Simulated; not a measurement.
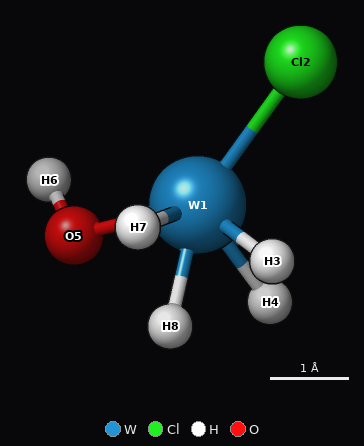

The starting structure (ball-and-stick view, seen at a tilt; atoms are numbered from 1 in the order of the input). Sticks mark near contacts. Bond lengths as drawn: Cl–W 2.30 Å, H–O 0.97 Å, H–W 1.66 to 1.68 Å and O–W 1.91 Å.

# Molecular dynamics of WH₅ClO (part 1 of 6)

WH₅ClO, computed with RKS r2SCANh-D4/def2-SVP.

It belongs to a series of runs on one base structure; here: dynamics from the start. Figures and captions count atoms from 1; the log counts them from 0 in places.

### Input
```yaml
crystal:
  periodic: [false, false, false]
  atoms:
    - { symbol: W, position_ang: [-0.247658, 0.045844, 0.504247] }
    - { symbol: Cl, position_ang: [0.779299, -0.044826, 2.563822] }
    - { symbol: H, position_ang: [1.331661, 0.001869, -0.056305] }
    - { symbol: H, position_ang: [0.181478, 1.446425, -0.297903] }
    - { symbol: O, position_ang: [-2.017988, -0.082347, -0.205217] }
    - { symbol: H, position_ang: [-2.731022, -0.085468, 0.45327] }
    - { symbol: H, position_ang: [0.197115, -1.385803, -0.21006] }
    - { symbol: H, position_ang: [0.010015, -0.021994, -1.138153] }
basis:
  gaussian: { orbitals: def2-SVP }
hamiltonian:
  xc: r2scanh
  dispersion: d4
md:
  timestep: 0.5
  n_steps: 300
  ensemble: nvt_langevin
  temperature: 50.0
  initial_velocities: maxwell_boltzmann
  seed: 878828
  friction: 0.001
```

Launch command:
```bash
dft run input.yaml --threads 2 --pin off --max-ram 3072MiB --backend cpu --events-out ev --progress --plain --runs-dir out
```

### What the program printed
```
Engine: dft, x86_64-unknown-linux-gnu
Functional definition: r2SCANh
  parameter a = 0.1
  parameter k0 = 0.174
  parameter k1 = 0.065
  parameter a1 = 4.9479
  exchange = (1 - a)*r2scan_x(k0 = k0, k1 = k1, a1 = a1) + a*exact_x
  correlation = r2scan_c
940 factors; integrals over basis functions are off by at most 4.9e-4 eV
mean field evaluation 1: about -16464.2833 eV, gradient 5.2e1 eV
mean field evaluation 2: about -16418.8427 eV, gradient 1.6e2 eV
mean field evaluation 4: about -16469.1592 eV, gradient 1.2e1 eV
mean field evaluation 8: about -16469.5359 eV, gradient 4.2e-1 eV
mean field evaluation 16: about -16469.5364 eV, gradient 1.0e-5 eV
mean field -16469.53637056 eV, -605.2442981653 hartree, gradient 1.1e-5 eV, S^2 0.000000; 0 other end points of the search recorded, 0 dependent functions left out
the calculation of the forces begins
reference -16469.53638859 eV, -605.2442988281 hartree; 22, 22 occupied and 67, 67 virtual orbitals, 940 factors
md step     0: t =     0.00 fs  T =    43.8 K  F+E_penalty+E_count = -16469.57911343 eV  E_kin = 0.045241 eV  (29 SCF iters)
these checks for a lower state are left out or cut short: starts, cluster_reference, orbital_swaps, neighbouring_geometries, increment
940 factors; integrals over basis functions are off by at most 5.1e-4 eV
mean field -16469.53585684 eV, -605.2442792864 hartree, gradient 1.1e-5 eV, S^2 0.000000; 0 other end points of the search recorded, 0 dependent functions left out
the calculation of the forces begins
reference -16469.53587488 eV, -605.2442799495 hartree; 22, 22 occupied and 67, 67 virtual orbitals, 940 factors
md step     1: t =     0.50 fs  T =    43.5 K  F+E_penalty+E_count = -16469.57860864 eV  E_kin = 0.045016 eV  (33 SCF iters, 5 dispersion substeps)
[... from here on the SCF iterations and repeated set-up lines of each step are left out, up to the last step ...]
md step     2: t =     1.00 fs  T =    42.3 K  F+E_penalty+E_count = -16469.57730201 eV  E_kin = 0.043764 eV  (33 SCF iters, 5 dispersion substeps)
md step     3: t =     1.50 fs  T =    39.6 K  F+E_penalty+E_count = -16469.57540308 eV  E_kin = 0.040996 eV  (33 SCF iters, 5 dispersion substeps)
md step     4: t =     2.00 fs  T =    37.7 K  F+E_penalty+E_count = -16469.57319491 eV  E_kin = 0.039024 eV  (34 SCF iters, 5 dispersion substeps)
md step     5: t =     2.50 fs  T =    36.0 K  F+E_penalty+E_count = -16469.57090008 eV  E_kin = 0.037181 eV  (33 SCF iters, 5 dispersion substeps)
md step     6: t =     3.00 fs  T =    34.7 K  F+E_penalty+E_count = -16469.56865882 eV  E_kin = 0.035880 eV  (33 SCF iters, 5 dispersion substeps)
md step     7: t =     3.50 fs  T =    32.9 K  F+E_penalty+E_count = -16469.56648429 eV  E_kin = 0.033991 eV  (33 SCF iters, 5 dispersion substeps)
md step     8: t =     4.00 fs  T =    30.6 K  F+E_penalty+E_count = -16469.56436834 eV  E_kin = 0.031600 eV  (33 SCF iters, 5 dispersion substeps)
md step     9: t =     4.50 fs  T =    29.0 K  F+E_penalty+E_count = -16469.56230939 eV  E_kin = 0.029943 eV  (33 SCF iters, 5 dispersion substeps)
md step    10: t =     5.00 fs  T =    27.1 K  F+E_penalty+E_count = -16469.56031112 eV  E_kin = 0.027977 eV  (33 SCF iters, 5 dispersion substeps)
md step    11: t =     5.50 fs  T =    25.3 K  F+E_penalty+E_count = -16469.55845418 eV  E_kin = 0.026173 eV  (33 SCF iters, 5 dispersion substeps)
md step    12: t =     6.00 fs  T =    23.9 K  F+E_penalty+E_count = -16469.55681458 eV  E_kin = 0.024743 eV  (32 SCF iters, 5 dispersion substeps)
md step    13: t =     6.50 fs  T =    22.3 K  F+E_penalty+E_count = -16469.55547164 eV  E_kin = 0.023039 eV  (32 SCF iters, 5 dispersion substeps)
md step    14: t =     7.00 fs  T =    21.7 K  F+E_penalty+E_count = -16469.55443210 eV  E_kin = 0.022448 eV  (32 SCF iters, 5 dispersion substeps)
md step    15: t =     7.50 fs  T =    21.4 K  F+E_penalty+E_count = -16469.55349197 eV  E_kin = 0.022106 eV  (33 SCF iters, 5 dispersion substeps)
md step    16: t =     8.00 fs  T =    20.2 K  F+E_penalty+E_count = -16469.55244535 eV  E_kin = 0.020851 eV  (33 SCF iters, 5 dispersion substeps)
md step    17: t =     8.50 fs  T =    18.8 K  F+E_penalty+E_count = -16469.55117068 eV  E_kin = 0.019405 eV  (30 SCF iters, 5 dispersion substeps)
md step    18: t =     9.00 fs  T =    17.2 K  F+E_penalty+E_count = -16469.54967516 eV  E_kin = 0.017810 eV  (33 SCF iters, 5 dispersion substeps)
md step    19: t =     9.50 fs  T =    15.2 K  F+E_penalty+E_count = -16469.54811149 eV  E_kin = 0.015733 eV  (33 SCF iters, 5 dispersion substeps)
md step    20: t =    10.00 fs  T =    13.8 K  F+E_penalty+E_count = -16469.54672156 eV  E_kin = 0.014254 eV  (33 SCF iters, 5 dispersion substeps)
md step    21: t =    10.50 fs  T =    12.8 K  F+E_penalty+E_count = -16469.54572489 eV  E_kin = 0.013285 eV  (33 SCF iters, 5 dispersion substeps)
md step    22: t =    11.00 fs  T =    12.2 K  F+E_penalty+E_count = -16469.54535446 eV  E_kin = 0.012628 eV  (33 SCF iters, 5 dispersion substeps)
md step    23: t =    11.50 fs  T =    12.5 K  F+E_penalty+E_count = -16469.54568650 eV  E_kin = 0.012964 eV  (34 SCF iters, 5 dispersion substeps)
md step    24: t =    12.00 fs  T =    13.3 K  F+E_penalty+E_count = -16469.54662485 eV  E_kin = 0.013802 eV  (35 SCF iters, 5 dispersion substeps)
md step    25: t =    12.50 fs  T =    14.7 K  F+E_penalty+E_count = -16469.54796169 eV  E_kin = 0.015182 eV  (35 SCF iters, 5 dispersion substeps)
md step    26: t =    13.00 fs  T =    16.1 K  F+E_penalty+E_count = -16469.54951426 eV  E_kin = 0.016666 eV  (35 SCF iters, 5 dispersion substeps)
md step    27: t =    13.50 fs  T =    18.5 K  F+E_penalty+E_count = -16469.55121049 eV  E_kin = 0.019112 eV  (34 SCF iters, 5 dispersion substeps)
md step    28: t =    14.00 fs  T =    21.0 K  F+E_penalty+E_count = -16469.55303416 eV  E_kin = 0.021737 eV  (34 SCF iters, 5 dispersion substeps)
md step    29: t =    14.50 fs  T =    22.9 K  F+E_penalty+E_count = -16469.55489970 eV  E_kin = 0.023715 eV  (34 SCF iters, 5 dispersion substeps)
md step    30: t =    15.00 fs  T =    24.6 K  F+E_penalty+E_count = -16469.55675042 eV  E_kin = 0.025474 eV  (33 SCF iters, 5 dispersion substeps)
md step    31: t =    15.50 fs  T =    26.1 K  F+E_penalty+E_count = -16469.55854283 eV  E_kin = 0.026996 eV  (33 SCF iters, 5 dispersion substeps)
md step    32: t =    16.00 fs  T =    27.6 K  F+E_penalty+E_count = -16469.56015729 eV  E_kin = 0.028521 eV  (33 SCF iters, 5 dispersion substeps)
md step    33: t =    16.50 fs  T =    28.9 K  F+E_penalty+E_count = -16469.56139557 eV  E_kin = 0.029899 eV  (33 SCF iters, 5 dispersion substeps)
md step    34: t =    17.00 fs  T =    29.5 K  F+E_penalty+E_count = -16469.56211020 eV  E_kin = 0.030523 eV  (33 SCF iters, 5 dispersion substeps)
md step    35: t =    17.50 fs  T =    30.0 K  F+E_penalty+E_count = -16469.56225186 eV  E_kin = 0.031051 eV  (30 SCF iters, 5 dispersion substeps)
md step    36: t =    18.00 fs  T =    30.0 K  F+E_penalty+E_count = -16469.56186240 eV  E_kin = 0.030973 eV  (33 SCF iters, 5 dispersion substeps)
md step    37: t =    18.50 fs  T =    29.2 K  F+E_penalty+E_count = -16469.56114878 eV  E_kin = 0.030174 eV  (34 SCF iters, 5 dispersion substeps)
md step    38: t =    19.00 fs  T =    29.2 K  F+E_penalty+E_count = -16469.56039134 eV  E_kin = 0.030187 eV  (34 SCF iters, 5 dispersion substeps)
md step    39: t =    19.50 fs  T =    28.6 K  F+E_penalty+E_count = -16469.55984517 eV  E_kin = 0.029602 eV  (34 SCF iters, 5 dispersion substeps)
md step    40: t =    20.00 fs  T =    28.5 K  F+E_penalty+E_count = -16469.55964612 eV  E_kin = 0.029490 eV  (34 SCF iters, 5 dispersion substeps)
md step    41: t =    20.50 fs  T =    28.8 K  F+E_penalty+E_count = -16469.55976408 eV  E_kin = 0.029781 eV  (34 SCF iters, 5 dispersion substeps)
md step    42: t =    21.00 fs  T =    29.5 K  F+E_penalty+E_count = -16469.56007067 eV  E_kin = 0.030457 eV  (34 SCF iters, 5 dispersion substeps)
md step    43: t =    21.50 fs  T =    29.6 K  F+E_penalty+E_count = -16469.56033315 eV  E_kin = 0.030588 eV  (34 SCF iters, 5 dispersion substeps)
md step    44: t =    22.00 fs  T =    29.9 K  F+E_penalty+E_count = -16469.56034699 eV  E_kin = 0.030944 eV  (33 SCF iters, 5 dispersion substeps)
md step    45: t =    22.50 fs  T =    29.9 K  F+E_penalty+E_count = -16469.56003626 eV  E_kin = 0.030917 eV  (33 SCF iters, 5 dispersion substeps)
md step    46: t =    23.00 fs  T =    28.7 K  F+E_penalty+E_count = -16469.55944104 eV  E_kin = 0.029722 eV  (33 SCF iters, 5 dispersion substeps)
md step    47: t =    23.50 fs  T =    27.9 K  F+E_penalty+E_count = -16469.55869573 eV  E_kin = 0.028892 eV  (33 SCF iters, 5 dispersion substeps)
md step    48: t =    24.00 fs  T =    26.8 K  F+E_penalty+E_count = -16469.55790720 eV  E_kin = 0.027669 eV  (33 SCF iters, 5 dispersion substeps)
md step    49: t =    24.50 fs  T =    26.4 K  F+E_penalty+E_count = -16469.55709137 eV  E_kin = 0.027332 eV  (33 SCF iters, 5 dispersion substeps)
md step    50: t =    25.00 fs  T =    25.6 K  F+E_penalty+E_count = -16469.55618320 eV  E_kin = 0.026494 eV  (33 SCF iters, 5 dispersion substeps)
md step    51: t =    25.50 fs  T =    25.5 K  F+E_penalty+E_count = -16469.55509228 eV  E_kin = 0.026340 eV  (33 SCF iters, 5 dispersion substeps)
md step    52: t =    26.00 fs  T =    24.5 K  F+E_penalty+E_count = -16469.55375277 eV  E_kin = 0.025339 eV  (33 SCF iters, 5 dispersion substeps)
md step    53: t =    26.50 fs  T =    23.5 K  F+E_penalty+E_count = -16469.55225358 eV  E_kin = 0.024307 eV  (30 SCF iters, 5 dispersion substeps)
md step    54: t =    27.00 fs  T =    21.8 K  F+E_penalty+E_count = -16469.55087473 eV  E_kin = 0.022531 eV  (34 SCF iters, 5 dispersion substeps)
md step    55: t =    27.50 fs  T =    21.1 K  F+E_penalty+E_count = -16469.54993321 eV  E_kin = 0.021785 eV  (34 SCF iters, 5 dispersion substeps)
md step    56: t =    28.00 fs  T =    20.7 K  F+E_penalty+E_count = -16469.54970669 eV  E_kin = 0.021380 eV  (33 SCF iters, 5 dispersion substeps)
md step    57: t =    28.50 fs  T =    21.5 K  F+E_penalty+E_count = -16469.55031660 eV  E_kin = 0.022184 eV  (33 SCF iters, 5 dispersion substeps)
md step    58: t =    29.00 fs  T =    22.9 K  F+E_penalty+E_count = -16469.55166807 eV  E_kin = 0.023715 eV  (33 SCF iters, 5 dispersion substeps)
md step    59: t =    29.50 fs  T =    23.5 K  F+E_penalty+E_count = -16469.55342997 eV  E_kin = 0.024284 eV  (32 SCF iters, 5 dispersion substeps)
md step    60: t =    30.00 fs  T =    24.9 K  F+E_penalty+E_count = -16469.55525414 eV  E_kin = 0.025755 eV  (32 SCF iters, 5 dispersion substeps)
md step    61: t =    30.50 fs  T =    26.3 K  F+E_penalty+E_count = -16469.55690686 eV  E_kin = 0.027185 eV  (32 SCF iters, 5 dispersion substeps)
md step    62: t =    31.00 fs  T =    27.2 K  F+E_penalty+E_count = -16469.55828120 eV  E_kin = 0.028137 eV  (32 SCF iters, 5 dispersion substeps)
md step    63: t =    31.50 fs  T =    28.7 K  F+E_penalty+E_count = -16469.55941202 eV  E_kin = 0.029655 eV  (32 SCF iters, 5 dispersion substeps)
md step    64: t =    32.00 fs  T =    30.2 K  F+E_penalty+E_count = -16469.56036819 eV  E_kin = 0.031270 eV  (32 SCF iters, 5 dispersion substeps)
md step    65: t =    32.50 fs  T =    31.0 K  F+E_penalty+E_count = -16469.56125043 eV  E_kin = 0.032027 eV  (32 SCF iters, 5 dispersion substeps)
md step    66: t =    33.00 fs  T =    31.8 K  F+E_penalty+E_count = -16469.56207177 eV  E_kin = 0.032907 eV  (32 SCF iters, 5 dispersion substeps)
md step    67: t =    33.50 fs  T =    32.5 K  F+E_penalty+E_count = -16469.56270649 eV  E_kin = 0.033602 eV  (32 SCF iters, 5 dispersion substeps)
md step    68: t =    34.00 fs  T =    32.4 K  F+E_penalty+E_count = -16469.56301362 eV  E_kin = 0.033454 eV  (32 SCF iters, 5 dispersion substeps)
md step    69: t =    34.50 fs  T =    32.6 K  F+E_penalty+E_count = -16469.56296182 eV  E_kin = 0.033725 eV  (32 SCF iters, 5 dispersion substeps)
md step    70: t =    35.00 fs  T =    31.6 K  F+E_penalty+E_count = -16469.56262734 eV  E_kin = 0.032640 eV  (32 SCF iters, 5 dispersion substeps)
md step    71: t =    35.50 fs  T =    31.8 K  F+E_penalty+E_count = -16469.56220861 eV  E_kin = 0.032865 eV  (33 SCF iters, 5 dispersion substeps)
md step    72: t =    36.00 fs  T =    31.6 K  F+E_penalty+E_count = -16469.56193615 eV  E_kin = 0.032639 eV  (30 SCF iters, 5 dispersion substeps)
md step    73: t =    36.50 fs  T =    31.0 K  F+E_penalty+E_count = -16469.56208739 eV  E_kin = 0.032047 eV  (33 SCF iters, 5 dispersion substeps)
md step    74: t =    37.00 fs  T =    30.4 K  F+E_penalty+E_count = -16469.56273256 eV  E_kin = 0.031400 eV  (33 SCF iters, 5 dispersion substeps)
md step    75: t =    37.50 fs  T =    30.9 K  F+E_penalty+E_count = -16469.56361039 eV  E_kin = 0.031924 eV  (33 SCF iters, 5 dispersion substeps)
md step    76: t =    38.00 fs  T =    31.6 K  F+E_penalty+E_count = -16469.56446903 eV  E_kin = 0.032638 eV  (32 SCF iters, 5 dispersion substeps)
md step    77: t =    38.50 fs  T =    32.1 K  F+E_penalty+E_count = -16469.56499388 eV  E_kin = 0.033226 eV  (32 SCF iters, 5 dispersion substeps)
md step    78: t =    39.00 fs  T =    32.9 K  F+E_penalty+E_count = -16469.56492347 eV  E_kin = 0.034048 eV  (32 SCF iters, 5 dispersion substeps)
md step    79: t =    39.50 fs  T =    33.0 K  F+E_penalty+E_count = -16469.56415590 eV  E_kin = 0.034167 eV  (32 SCF iters, 5 dispersion substeps)
md step    80: t =    40.00 fs  T =    31.5 K  F+E_penalty+E_count = -16469.56279597 eV  E_kin = 0.032596 eV  (33 SCF iters, 5 dispersion substeps)
md step    81: t =    40.50 fs  T =    30.8 K  F+E_penalty+E_count = -16469.56109499 eV  E_kin = 0.031884 eV  (33 SCF iters, 5 dispersion substeps)
md step    82: t =    41.00 fs  T =    28.6 K  F+E_penalty+E_count = -16469.55925355 eV  E_kin = 0.029542 eV  (32 SCF iters, 5 dispersion substeps)
md step    83: t =    41.50 fs  T =    27.2 K  F+E_penalty+E_count = -16469.55742796 eV  E_kin = 0.028118 eV  (31 SCF iters, 5 dispersion substeps)
md step    84: t =    42.00 fs  T =    26.4 K  F+E_penalty+E_count = -16469.55570310 eV  E_kin = 0.027309 eV  (33 SCF iters, 5 dispersion substeps)
md step    85: t =    42.50 fs  T =    24.7 K  F+E_penalty+E_count = -16469.55403766 eV  E_kin = 0.025500 eV  (33 SCF iters, 5 dispersion substeps)
md step    86: t =    43.00 fs  T =    22.8 K  F+E_penalty+E_count = -16469.55240594 eV  E_kin = 0.023542 eV  (33 SCF iters, 5 dispersion substeps)
md step    87: t =    43.50 fs  T =    21.5 K  F+E_penalty+E_count = -16469.55093281 eV  E_kin = 0.022252 eV  (33 SCF iters, 5 dispersion substeps)
md step    88: t =    44.00 fs  T =    20.3 K  F+E_penalty+E_count = -16469.54978621 eV  E_kin = 0.020951 eV  (33 SCF iters, 5 dispersion substeps)
md step    89: t =    44.50 fs  T =    19.4 K  F+E_penalty+E_count = -16469.54908949 eV  E_kin = 0.020099 eV  (34 SCF iters, 5 dispersion substeps)
md step    90: t =    45.00 fs  T =    19.0 K  F+E_penalty+E_count = -16469.54899351 eV  E_kin = 0.019693 eV  (34 SCF iters, 5 dispersion substeps)
md step    91: t =    45.50 fs  T =    19.8 K  F+E_penalty+E_count = -16469.54954813 eV  E_kin = 0.020425 eV  (30 SCF iters, 5 dispersion substeps)
md step    92: t =    46.00 fs  T =    21.0 K  F+E_penalty+E_count = -16469.55064891 eV  E_kin = 0.021686 eV  (34 SCF iters, 5 dispersion substeps)
md step    93: t =    46.50 fs  T =    22.0 K  F+E_penalty+E_count = -16469.55211252 eV  E_kin = 0.022712 eV  (32 SCF iters, 5 dispersion substeps)
md step    94: t =    47.00 fs  T =    23.6 K  F+E_penalty+E_count = -16469.55361516 eV  E_kin = 0.024401 eV  (32 SCF iters, 5 dispersion substeps)
md step    95: t =    47.50 fs  T =    24.8 K  F+E_penalty+E_count = -16469.55485266 eV  E_kin = 0.025638 eV  (32 SCF iters, 5 dispersion substeps)
md step    96: t =    48.00 fs  T =    25.4 K  F+E_penalty+E_count = -16469.55565303 eV  E_kin = 0.026249 eV  (33 SCF iters, 5 dispersion substeps)
md step    97: t =    48.50 fs  T =    25.7 K  F+E_penalty+E_count = -16469.55604423 eV  E_kin = 0.026576 eV  (33 SCF iters, 5 dispersion substeps)
md step    98: t =    49.00 fs  T =    25.2 K  F+E_penalty+E_count = -16469.55624116 eV  E_kin = 0.026025 eV  (33 SCF iters, 5 dispersion substeps)
md step    99: t =    49.50 fs  T =    25.8 K  F+E_penalty+E_count = -16469.55650471 eV  E_kin = 0.026725 eV  (33 SCF iters, 5 dispersion substeps)
md step   100: t =    50.00 fs  T =    25.8 K  F+E_penalty+E_count = -16469.55704143 eV  E_kin = 0.026641 eV  (32 SCF iters, 5 dispersion substeps)
md step   101: t =    50.50 fs  T =    26.0 K  F+E_penalty+E_count = -16469.55789061 eV  E_kin = 0.026892 eV  (32 SCF iters, 5 dispersion substeps)
md step   102: t =    51.00 fs  T =    26.9 K  F+E_penalty+E_count = -16469.55895064 eV  E_kin = 0.027832 eV  (32 SCF iters, 5 dispersion substeps)
md step   103: t =    51.50 fs  T =    28.0 K  F+E_penalty+E_count = -16469.56007685 eV  E_kin = 0.029005 eV  (32 SCF iters, 5 dispersion substeps)
md step   104: t =    52.00 fs  T =    29.2 K  F+E_penalty+E_count = -16469.56121048 eV  E_kin = 0.030235 eV  (32 SCF iters, 5 dispersion substeps)
md step   105: t =    52.50 fs  T =    30.4 K  F+E_penalty+E_count = -16469.56230169 eV  E_kin = 0.031397 eV  (32 SCF iters, 5 dispersion substeps)
md step   106: t =    53.00 fs  T =    31.2 K  F+E_penalty+E_count = -16469.56340852 eV  E_kin = 0.032299 eV  (33 SCF iters, 5 dispersion substeps)
md step   107: t =    53.50 fs  T =    33.1 K  F+E_penalty+E_count = -16469.56469691 eV  E_kin = 0.034218 eV  (34 SCF iters, 5 dispersion substeps)
md step   108: t =    54.00 fs  T =    34.2 K  F+E_penalty+E_count = -16469.56609581 eV  E_kin = 0.035348 eV  (34 SCF iters, 5 dispersion substeps)
md step   109: t =    54.50 fs  T =    35.5 K  F+E_penalty+E_count = -16469.56748023 eV  E_kin = 0.036723 eV  (33 SCF iters, 5 dispersion substeps)
md step   110: t =    55.00 fs  T =    36.3 K  F+E_penalty+E_count = -16469.56866290 eV  E_kin = 0.037495 eV  (30 SCF iters, 5 dispersion substeps)
md step   111: t =    55.50 fs  T =    36.8 K  F+E_penalty+E_count = -16469.56937639 eV  E_kin = 0.038021 eV  (33 SCF iters, 5 dispersion substeps)
md step   112: t =    56.00 fs  T =    37.2 K  F+E_penalty+E_count = -16469.56942617 eV  E_kin = 0.038483 eV  (33 SCF iters, 5 dispersion substeps)
md step   113: t =    56.50 fs  T =    36.1 K  F+E_penalty+E_count = -16469.56871557 eV  E_kin = 0.037363 eV  (33 SCF iters, 5 dispersion substeps)
md step   114: t =    57.00 fs  T =    35.1 K  F+E_penalty+E_count = -16469.56739378 eV  E_kin = 0.036306 eV  (33 SCF iters, 5 dispersion substeps)
md step   115: t =    57.50 fs  T =    32.6 K  F+E_penalty+E_count = -16469.56578711 eV  E_kin = 0.033701 eV  (33 SCF iters, 5 dispersion substeps)
md step   116: t =    58.00 fs  T =    31.2 K  F+E_penalty+E_count = -16469.56424243 eV  E_kin = 0.032249 eV  (34 SCF iters, 5 dispersion substeps)
md step   117: t =    58.50 fs  T =    30.0 K  F+E_penalty+E_count = -16469.56294625 eV  E_kin = 0.030986 eV  (34 SCF iters, 5 dispersion substeps)
md step   118: t =    59.00 fs  T =    29.2 K  F+E_penalty+E_count = -16469.56192815 eV  E_kin = 0.030226 eV  (34 SCF iters, 5 dispersion substeps)
md step   119: t =    59.50 fs  T =    28.8 K  F+E_penalty+E_count = -16469.56107154 eV  E_kin = 0.029812 eV  (34 SCF iters, 5 dispersion substeps)
md step   120: t =    60.00 fs  T =    28.4 K  F+E_penalty+E_count = -16469.56020357 eV  E_kin = 0.029382 eV  (33 SCF iters, 5 dispersion substeps)
md step   121: t =    60.50 fs  T =    28.2 K  F+E_penalty+E_count = -16469.55912593 eV  E_kin = 0.029110 eV  (33 SCF iters, 5 dispersion substeps)
md step   122: t =    61.00 fs  T =    26.5 K  F+E_penalty+E_count = -16469.55779121 eV  E_kin = 0.027442 eV  (33 SCF iters, 5 dispersion substeps)
md step   123: t =    61.50 fs  T =    25.6 K  F+E_penalty+E_count = -16469.55644783 eV  E_kin = 0.026439 eV  (33 SCF iters, 5 dispersion substeps)
md step   124: t =    62.00 fs  T =    23.8 K  F+E_penalty+E_count = -16469.55538007 eV  E_kin = 0.024620 eV  (33 SCF iters, 5 dispersion substeps)
md step   125: t =    62.50 fs  T =    23.5 K  F+E_penalty+E_count = -16469.55486577 eV  E_kin = 0.024320 eV  (33 SCF iters, 5 dispersion substeps)
md step   126: t =    63.00 fs  T =    24.5 K  F+E_penalty+E_count = -16469.55498657 eV  E_kin = 0.025352 eV  (33 SCF iters, 5 dispersion substeps)
md step   127: t =    63.50 fs  T =    24.9 K  F+E_penalty+E_count = -16469.55545707 eV  E_kin = 0.025754 eV  (33 SCF iters, 5 dispersion substeps)
md step   128: t =    64.00 fs  T =    25.1 K  F+E_penalty+E_count = -16469.55585926 eV  E_kin = 0.025992 eV  (33 SCF iters, 5 dispersion substeps)
```

Timing: the r2SCANh-D4/def2-SVP dynamics run behind this (8 atoms in its input) needed 25 min of wall time on 2 threads of Intel Xeon Platinum 8175M (Skylake/Cascade Lake), with a peak memory of 0.23 GiB. The host was shared, and the program was a development build.
